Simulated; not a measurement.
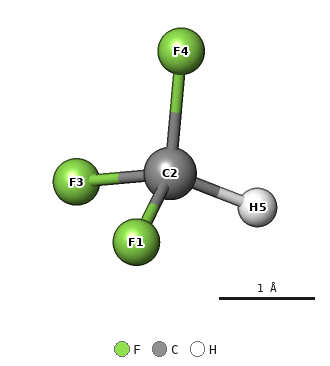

Fig. 1: The starting structure (ball-and-stick view, seen at a tilt; atoms are numbered from 1 in the order of the input).

## Geometry relaxation, with input and output: CHF3 (charge +1)

System: CHF3, charge +1, multiplicity 2.
Method: HF/3-21G, UHF.

The geometry was optimised with HF/3-21G. Figures and captions count atoms from 1; the log counts them from 0 in places.

The input
```yaml
basis:
  gaussian:
    orbitals: 3-21G.json
crystal:
  periodic: [false, false, false]
  atoms:
    - {symbol: F, position_ang: [-0.672974, -0.327849, 1.089413]}
    - {symbol: C, position_ang: [0.023082, 0.066726, 0.008068]}
    - {symbol: F, position_ang: [1.058370, -0.775890, -0.158305]}
    - {symbol: F, position_ang: [-0.777817, -0.030623, -1.068305]}
    - {symbol: H, position_ang: [0.369340, 1.067646, 0.129120]}
total_charge: 1
magnetization:
  spin_polarized: true
  initial_magnetization: 1
hamiltonian:
  xc: hf
relax: {}
```

Hardware: 1 thread of Arm Neoverse V1, 24 GiB of memory available, shared host.

Run as:
```bash
dft run run.yaml --threads 1 --pin off --max-ram 3480MiB --events-out events.jsonl --progress --plain --runs-dir runs
```

The program's output
```
The last accepted step is kept in runs//last_step.txt (removed where the run ends without a failure and the disk answers)
Functional definition: HF
  name "HF"
  exchange = exact_x
  correlation = 0
445 factors; integrals over basis functions are off by at most 7.7e-4 eV
mean field evaluation 1: about -9093.9808 eV, gradient 3.6e1 eV
mean field evaluation 2: about -9093.9837 eV, gradient 3.6e1 eV
mean field evaluation 4: about -9099.1816 eV, gradient 2.5e0 eV
mean field evaluation 8: about -9099.2515 eV, gradient 4.6e-2 eV
mean field evaluation 16: about -9099.2515 eV, gradient 5.6e-4 eV
mean field evaluation 32: about -9099.9510 eV, gradient 7.4e-5 eV
mean field evaluation 64: about -9099.6756 eV, gradient 1.5e0 eV
mean field evaluation 96: about -9099.1222 eV, gradient 1.8e0 eV
mean field evaluation 128: about -9092.9258 eV, gradient 3.3e1 eV
mean field evaluation 160: about -9097.0152 eV, gradient 1.2e0 eV
mean field evaluation 192: about -9099.2515 eV, gradient 1.7e-5 eV
mean field -9099.95101450 eV, -334.4170316145 hartree, gradient 2.9e-7 eV, S^2 0.755563; 9 other end points of the search recorded, 0 dependent functions left out
the calculation of the forces begins
reference -9099.95101450 eV, -334.4170316145 hartree; 17, 16 occupied and 21, 22 virtual orbitals, 445 factors
WARN: the results are in doubt because the forces break the atoms' symmetry
relax step   1: F+E_penalty+E_count = -9099.95101450 eV  Δ(F+E_penalty+E_count) = +0.000e0 eV  max|allowed force component| = 8.286e0 eV/Å  Δτ_max = 0.0000 Å  (460 SCF iters, accepted)
these checks for a lower state are left out or cut short: starts, cluster_reference, orbital_swaps, neighbouring_geometries, increment
445 factors; integrals over basis functions are off by at most 7.9e-4 eV
mean field -9100.69062035 eV, -334.4442116281 hartree, gradient 5.6e-6 eV, S^2 0.753482; 1 other end points of the search recorded, 0 dependent functions left out
[... from here on the field's lines of each further geometry are left out, up to the last ...]
relax step   2: F+E_penalty+E_count = -9100.69062035 eV  Δ(F+E_penalty+E_count) = -7.396e-1 eV  max|allowed force component| = 5.993e0 eV/Å  Δτ_max = 0.0672 Å  (112 SCF iters, accepted)
relax step   3: F+E_penalty+E_count = -9101.98181487 eV  Δ(F+E_penalty+E_count) = -1.291e0 eV  max|allowed force component| = 1.952e0 eV/Å  Δτ_max = 0.1929 Å  (159 SCF iters, accepted)
relax step   4: F+E_penalty+E_count = -9102.28955491 eV  Δ(F+E_penalty+E_count) = -3.077e-1 eV  max|allowed force component| = 2.768e0 eV/Å  Δτ_max = 0.1950 Å  (161 SCF iters, accepted)
relax step   5: F+E_penalty+E_count = -9102.26779966 eV  Δ(F+E_penalty+E_count) = +2.176e-2 eV  max|allowed force component| = 2.331e0 eV/Å  Δτ_max = 0.0970 Å  (85 SCF iters, rejected (line search))
relax step   6: F+E_penalty+E_count = -9102.42495987 eV  Δ(F+E_penalty+E_count) = -1.354e-1 eV  max|allowed force component| = 5.365e-1 eV/Å  Δτ_max = 0.0475 Å  (82 SCF iters, accepted)
relax step   7: F+E_penalty+E_count = -9102.44816629 eV  Δ(F+E_penalty+E_count) = -2.321e-2 eV  max|allowed force component| = 2.694e-1 eV/Å  Δτ_max = 0.0499 Å  (75 SCF iters, accepted)
relax step   8: F+E_penalty+E_count = -9102.45833497 eV  Δ(F+E_penalty+E_count) = -1.017e-2 eV  max|allowed force component| = 2.058e-1 eV/Å  Δτ_max = 0.0524 Å  (76 SCF iters, accepted)
relax step   9: F+E_penalty+E_count = -9102.46152690 eV  Δ(F+E_penalty+E_count) = -3.192e-3 eV  max|allowed force component| = 1.085e-1 eV/Å  Δτ_max = 0.0184 Å  (76 SCF iters, accepted)
relax step  10: F+E_penalty+E_count = -9102.46239525 eV  Δ(F+E_penalty+E_count) = -8.684e-4 eV  max|allowed force component| = 1.441e-2 eV/Å  Δτ_max = 0.0189 Å  (37 SCF iters, accepted)
relax step  11: F+E_penalty+E_count = -9102.46240310 eV  Δ(F+E_penalty+E_count) = -7.843e-6 eV  max|allowed force component| = 1.802e-2 eV/Å  Δτ_max = 0.0051 Å  (37 SCF iters, accepted)
the calculation of the forces begins
reference -9102.46241982 eV, -334.5093240578 hartree; 17, 16 occupied and 21, 22 virtual orbitals, 445 factors
relax step  12: F+E_penalty+E_count = -9102.46241982 eV  Δ(F+E_penalty+E_count) = -1.673e-5 eV  max|allowed force component| = 6.174e-4 eV/Å  Δτ_max = 0.0017 Å  (38 SCF iters, accepted)
445 factors; integrals over basis functions are off by at most 8.3e-4 eV
mean field evaluation 384: about -9102.4581 eV, gradient 8.9e-3 eV
mean field evaluation 416: about -9102.2386 eV, gradient 6.5e-1 eV
mean field evaluation 448: about -9102.4595 eV, gradient 5.1e-1 eV
mean field evaluation 480: about -9094.4940 eV, gradient 2.8e0 eV
mean field evaluation 512: about -9094.9904 eV, gradient 3.1e0 eV
mean field evaluation 544: about -9102.0684 eV, gradient 6.2e-1 eV
```

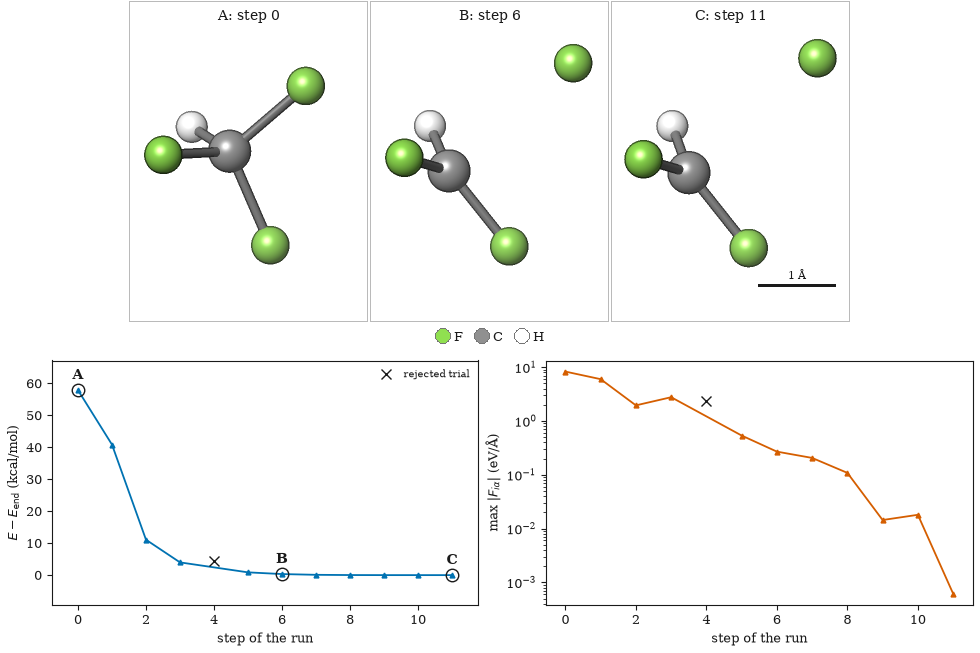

Fig. 2: Frames of the relaxation (ball-and-stick view, seen at a tilt) above the curves, on which the letters mark them (the first geometry is step 0 here and step 1 in the log).

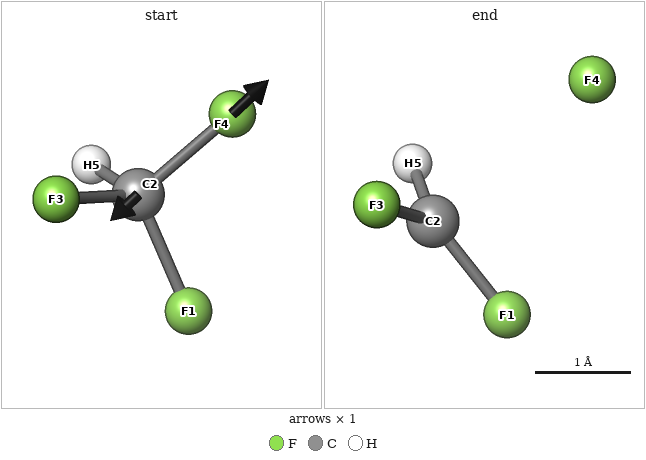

Fig. 3: Before (left) and after (right) the relaxation, at one scale (ball-and-stick view, seen at a tilt). The black arrows give the displacements, at true length. The atom that moves furthest after the best rigid fit is F4 (0.54 Å). Largest moves by element: F 0.54 Å, C 0.41 Å, H 0.04 Å. Among the contacts that change: C2–F4 1.345 → 2.296 Å, C2–F3 1.345 → 1.257 Å. Bonds break: C2–F4 (1.35 → 2.30 Å). Among the angles that change: F1–C2–H5 110.6° → 121.3°, F1–C2–F3 108.3° → 117.1°. After 11 geometry steps the energy has fallen by 57.9 kcal/mol. The largest force component goes from 8.3 to 0.00062 eV/Å. The line search rejected the trial step at point 4 (counted from 0) and went back. (Atoms are counted from 1 in the order of the input.)

```
mean field -9102.46241982 eV, -334.5093240578 hartree, gradient 5.1e-6 eV, S^2 0.751140; 5 other end points of the search recorded, 0 dependent functions left out
the calculation of the forces begins
reference -9102.46241982 eV, -334.5093240578 hartree; 17, 16 occupied and 21, 22 virtual orbitals, 445 factors
Total energy: -9102.46241982 eV, -334.5093240578 hartree
Atom 0 at    -0.629113    -0.349316     1.126000 Å, force    -0.000199     0.000617    -0.000237 eV/Å
Atom 1 at     0.264530     0.062648     0.344566 Å, force     0.000321    -0.000464     0.000610 eV/Å
Atom 2 at     1.073168    -0.789835    -0.100776 Å, force     0.000038     0.000556    -0.000407 eV/Å
Atom 3 at    -1.091846    -0.027039    -1.505343 Å, force    -0.000082    -0.000110    -0.000074 eV/Å
Atom 4 at     0.383262     1.103551     0.135545 Å, force    -0.000078    -0.000600     0.000108 eV/Å
Dipole moment:     0.328461     0.618808     0.233568 e Å
```

Trajectory as extended XYZ (Å, eV, eV/Å), 12 frames, from step=1 to step=12
```
5
Properties=species:S:1:pos:R:3:forces:R:3 step=1 energy=-9099.95101
F    -0.6730   -0.3278    1.0894   -0.1027   0.5262  -1.4538
C     0.0231    0.0667    0.0081    5.3757  -2.3016   8.2856
F     1.0584   -0.7759   -0.1583   -1.1226   0.7902  -0.7189
F    -0.7778   -0.0306   -1.0683   -3.7805  -0.1667  -5.1860
H     0.3693    1.0676    0.1291   -0.3699   1.1519  -0.9269
5
Properties=species:S:1:pos:R:3:forces:R:3 step=2 energy=-9100.69062
F    -0.6910   -0.3316    1.0896    0.3031   0.2351  -1.2395
C     0.0584    0.0505    0.0629    4.1881  -0.5064   5.9932
F     1.0620   -0.7853   -0.1737   -1.1286   0.6057  -0.2077
F    -0.7909   -0.0257   -1.0882   -2.9123  -0.2166  -3.9633
H     0.3614    1.0922    0.1094   -0.4504  -0.1178  -0.5827
5
Properties=species:S:1:pos:R:3:forces:R:3 step=3 energy=-9101.98181
F    -0.6604   -0.3534    1.0577   -1.1613  -0.3406   1.3009
C     0.1717    0.0539    0.2190    1.2032   1.9522   0.9693
F     1.0179   -0.7877   -0.1519    1.3741  -0.9970  -0.5261
F    -0.8797   -0.0251   -1.2117   -1.4068  -0.0716  -1.9264
H     0.3505    1.1124    0.0869   -0.0091  -0.5430   0.1823
5
Properties=species:S:1:pos:R:3:forces:R:3 step=4 energy=-9102.28955
F    -0.6786   -0.3688    1.0976    1.8201   1.0896  -1.0054
C     0.2561    0.0877    0.3239   -0.7156  -2.7682   0.0001
F     1.0539   -0.8172   -0.1510   -1.0331   1.8283   1.0507
F    -0.9950   -0.0331   -1.3688   -0.3339   0.0042  -0.4649
H     0.3636    1.1314    0.0983    0.2626  -0.1538   0.4195
5
Properties=species:S:1:pos:R:3:forces:R:3 step=5 energy=-9102.26780 accepted=F
F    -0.6323   -0.3527    1.1297    0.1037   0.3946  -1.2299
C     0.1972    0.0653    0.2502    1.5476  -0.5126   2.3311
F     1.0762   -0.7948   -0.1016   -1.0160   0.6845  -0.4231
F    -1.0528   -0.0439   -1.4451   -0.0201  -0.0186  -0.0211
H     0.4116    1.1261    0.1668   -0.6153  -0.5479  -0.6570
5
Properties=species:S:1:pos:R:3:forces:R:3 step=6 energy=-9102.42496
F    -0.6509   -0.3581    1.0988    0.2964   0.3615  -0.2414
C     0.2410    0.0721    0.3085    0.1271  -0.5365   0.3691
F     1.0512   -0.7986   -0.1279   -0.1786   0.4844   0.1009
F    -1.0235   -0.0383   -1.4064   -0.2208  -0.0005  -0.3062
H     0.3821    1.1229    0.1270   -0.0240  -0.3088   0.0776
5
Properties=species:S:1:pos:R:3:forces:R:3 step=7 energy=-9102.44817
F    -0.6463   -0.3528    1.0974    0.0363   0.1974  -0.0120
C     0.2516    0.0731    0.3228    0.0894  -0.1513   0.1785
F     1.0506   -0.7920   -0.1255    0.0441   0.1953  -0.0176
F    -1.0538   -0.0520   -1.4436   -0.1147   0.0279  -0.1693
H     0.3980    1.1237    0.1488   -0.0551  -0.2694   0.0203
5
Properties=species:S:1:pos:R:3:forces:R:3 step=8 energy=-9102.45833
F    -0.6388   -0.3492    1.1040   -0.1440   0.0452   0.1625
C     0.2638    0.0711    0.3405    0.0092   0.1724  -0.0492
F     1.0557   -0.7877   -0.1172    0.2000  -0.0438  -0.0853
F    -1.0848   -0.0541   -1.4858   -0.0273   0.0320  -0.0494
H     0.4041    1.1200    0.1586   -0.0378  -0.2058   0.0214
5
Properties=species:S:1:pos:R:3:forces:R:3 step=9 energy=-9102.46153
F    -0.6356   -0.3480    1.1153   -0.0036   0.0258   0.0149
C     0.2646    0.0672    0.3430    0.0120   0.0445   0.0007
F     1.0656   -0.7883   -0.1106    0.0229   0.0190  -0.0042
F    -1.0918   -0.0437   -1.4993   -0.0020   0.0192  -0.0097
H     0.3972    1.1128    0.1516   -0.0293  -0.1085  -0.0017
5
Properties=species:S:1:pos:R:3:forces:R:3 step=10 energy=-9102.46240
F    -0.6301   -0.3488    1.1244   -0.0019   0.0019   0.0007
C     0.2647    0.0635    0.3445    0.0016  -0.0144   0.0074
F     1.0721   -0.7893   -0.1023    0.0017   0.0009  -0.0019
F    -1.0927   -0.0301   -1.5054    0.0022   0.0036   0.0018
H     0.3859    1.1046    0.1388   -0.0037   0.0080  -0.0080
5
Properties=species:S:1:pos:R:3:forces:R:3 step=11 energy=-9102.46240
F    -0.6295   -0.3492    1.1255    0.0020  -0.0030   0.0091
C     0.2647    0.0626    0.3448   -0.0111   0.0072  -0.0180
F     1.0729   -0.7898   -0.1013    0.0068  -0.0042   0.0057
F    -1.0909   -0.0270   -1.5040   -0.0033  -0.0002  -0.0045
H     0.3828    1.1034    0.1349    0.0056   0.0002   0.0077
5
Properties=species:S:1:pos:R:3:forces:R:3 step=12 energy=-9102.46242
F    -0.6291   -0.3493    1.1260   -0.0002   0.0006  -0.0002
C     0.2645    0.0626    0.3446    0.0003  -0.0005   0.0006
F     1.0732   -0.7898   -0.1008    0.0000   0.0006  -0.0004
F    -1.0918   -0.0270   -1.5053   -0.0001  -0.0001  -0.0001
H     0.3833    1.1036    0.1355   -0.0001  -0.0006   0.0001
```

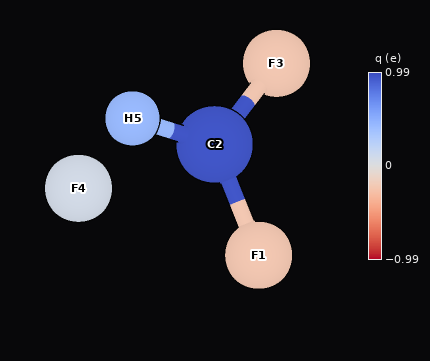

Fig. 4: Mulliken charges, as the colour of each atom (ball-and-stick view, seen at a tilt; atoms are numbered from 1 in the order of the input). By element: F −0.22 to +0.07, C +0.94 and H +0.42 e.

Key numbers

| quantity | value |
| --- | --- |
| outcome | converged |
| total energy | −334.509324 hartree |
| basis functions | 38 |
| largest force | 0.001 eV/Å |
| ⟨S²⟩ | 0.751 |
| SCF solution under orbital rotations | stable |
| wall time | 9.3 s |
| peak memory | 0.087 GiB |
